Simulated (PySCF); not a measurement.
## Electronic structure of C3H4O3S2Si (SMILES O=CO[Si]1(O)SC=CS1) in real space

```yaml
atoms:
  - { symbol: O, position_ang: [3.0586, 1.2041, -0.3368] }
  - { symbol: C, position_ang: [2.8240, 0.1145, 0.0972] }
  - { symbol: O, position_ang: [1.6334, -0.4125, 0.2514] }
  - { symbol: Si, position_ang: [0.1799, 0.3257, -0.1248] }
  - { symbol: O, position_ang: [0.4383, 1.8005, -0.7125] }
  - { symbol: S, position_ang: [-0.9289, -0.9204, -1.4514] }
  - { symbol: C, position_ang: [-2.3154, -1.0740, -0.4007] }
  - { symbol: C, position_ang: [-2.3799, -0.5705, 0.8276] }
  - { symbol: S, position_ang: [-1.0883, 0.3253, 1.5881] }
  - { symbol: H, position_ang: [3.6045, -0.5901, 0.4250] }
  - { symbol: H, position_ang: [1.3499, 2.1140, -0.7943] }
  - { symbol: H, position_ang: [-3.1300, -1.6267, -0.8352] }
  - { symbol: H, position_ang: [-3.2506, -0.6895, 1.4486] }
```

Geometry: GFN2-xTB.

The calculation used PBE0/pcSseg-1, SCF density, gas phase, non-relativistic (PySCF).

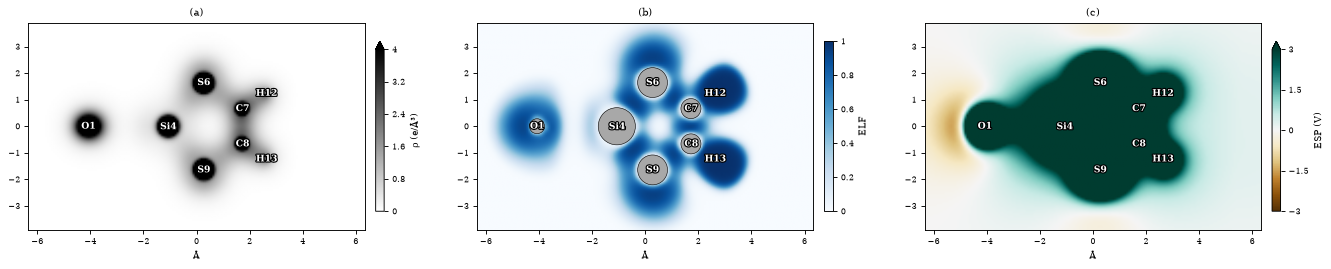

Figure 1. (a) electron density; (b) electron localisation function; (c) electrostatic potential on the plane of atoms S6, C7 and C8. Grey discs cover the atomic cores in the ELF map.

### Read the bonding off the picture.

Atoms in the plane: O, Si, S, C and H.
C–C (1.33 Å): the density is about 2.3 e/Å³ at the midpoint; the ELF peaks at about 0.90 between the atoms: a multiple bond.
C–S (1.75 Å): ρ at the midpoint is about 1.4 e/Å³; the ELF peaks at about 0.90 between the atoms, as expected for a shared electron pair.
Si–S (2.13 Å): ρ is about 0.89 e/Å³ halfway; the ELF peaks at about 0.95 between the atoms; a shared electron pair.
The ELF also peaks beside S9, O1 and S6, away from the bonds: lone-pair regions.
In this plane, outside the dense part of the molecule, the potential is most negative (−1.5 V) near O1.

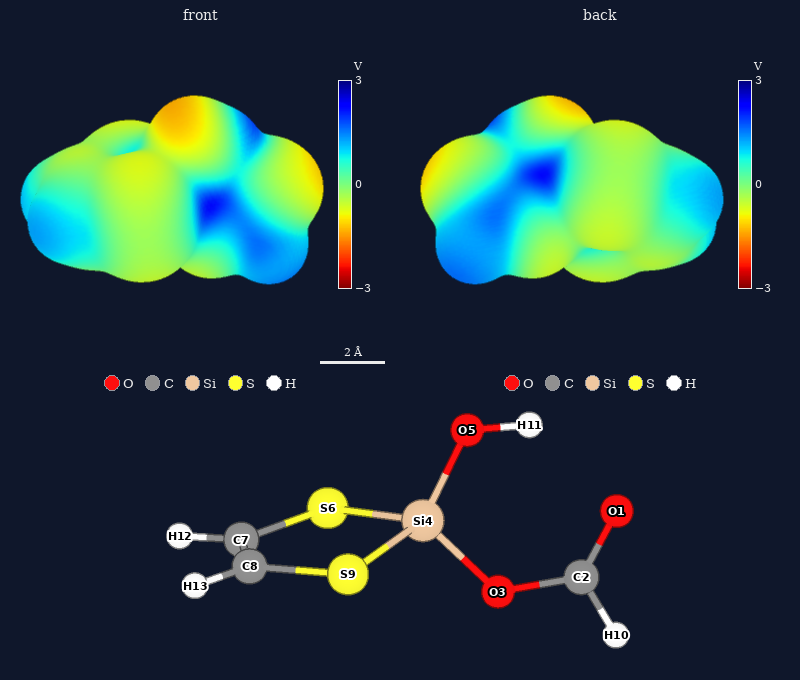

Figure 2. The electrostatic potential painted on the density surface at 0.002 e/bohr³, seen from the front and from behind; red is negative and blue positive. The bare structure is drawn below in the same view.

### Describe the electrostatic potential map.

The most negative region (about −1.3 V, or −30 kcal/mol for a unit charge) lies over O5, the most positive (about +2.1 V, or +48 kcal/mol for a unit charge) over Si4. O5 is a likely acceptor of a hydrogen bond.

Run time: the PBE0/pcSseg-1 NMR shielding run behind this (13 atoms in its input) took 73 s of wall time on one thread of Arm Neoverse N1, with a peak memory of 0.86 GiB. The host was shared with other jobs, which can slow a run.
